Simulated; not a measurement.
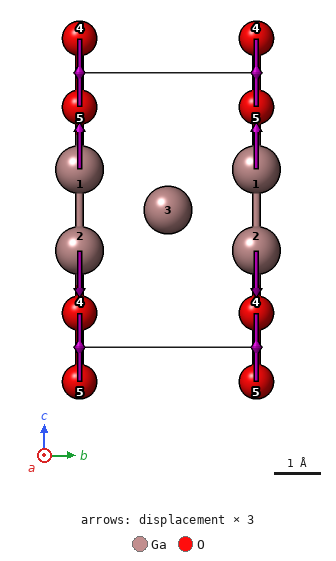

A relaxation of a crystal of Ga₃O₂ (a generated structure, set up in P4/mmm) (coarse preliminary run). The starting structure is drawn; purple arrows show the displacements (the part carried along by the change of the cell is left out), 3 times their true length.

The picture is a ball-and-stick view of the cell of the calculation, seen along the a axis.

Method: DFT PBE, scalar-relativistic, plane waves, PAW.

Input
```yaml
crystal:
  lattice:
    - [3.86568994, 0.0, 0.0]
    - [0.0, 3.86568994, 0.0]
    - [0.0, 0.0, 6.00355601]
  atoms:
    - { symbol: Ga, position: [0.0, 0.0, 0.64745085] }
    - { symbol: Ga, position: [0.0, 0.0, 0.35254915] }
    - { symbol: Ga, position: [0.5, 0.5, 0.5] }
    - { symbol: O, position: [0.0, 0.0, 0.12509477] }
    - { symbol: O, position: [0.0, 0.0, 0.87490523] }
basis:
  ecutwfc: 420
kpoints:
  mp_grid: { grid: [4, 4, 4] }
hamiltonian:
  xc: pbe
scf:
  occupations: { method: gaussian, width: 0.1 }
  lower_state_search: "off"
output:
  forces: true
  stress: true
  eigenvalues: true
relax:
  adjacent_minimum: "off"
  f_tol: 0.04
  max_steps: 70
  cell: { stress_tol: 0.4 }
```

Run as
```bash
dft run input.yaml --threads 1 --pin off --max-ram 2560MiB --backend cpu --events-out ev --progress --plain --runs-dir out
```

### Describe the change and its energy.

The largest moves relative to the cell, 0.35 Å, are those of Ga1 and Ga2. Ga1 goes along +c. By element the largest moves are Ga 0.35 Å, O 0.33 Å. Cell: a = b 3.866 → 3.466 Å (−10.3 %), c 6.004 → 8.077 Å (+34.5 %). Volume +8.1 %. Near-neighbour distances that change, for instance: Ga1–Ga2 1.770 → 3.090 Å, Ga1–O5 1.366 → 1.809 Å, O4–O5 1.502 → 1.368 Å. Near contacts open: Ga1–Ga2 (1.77 → 3.09 Å). The space group stays P4/mmm (No. 123). After 12 accepted moves (14 points after the start) the energy has fallen by 2643 meV per atom. Largest force component: 27 eV/Å at the start, 0.00098 eV/Å at the end. Pressure: 73.53 GPa at the start and −0.04 GPa at the end. At 2 points the geometry stayed and the basis and grid were re-selected for the new cell (energy shift of 59.3 meV per atom at most each time).

Limits of the set-up: the k-point mesh may be coarse for a cell with partly filled bands.

Time and hardware: the PBE cell relaxation behind this (5 atoms in its input) took 60 s on one thread of Intel Xeon Platinum 8259CL (Skylake/Cascade Lake), with a peak memory of 0.41 GiB. The host was shared, so the time is rough. The program was a development build.
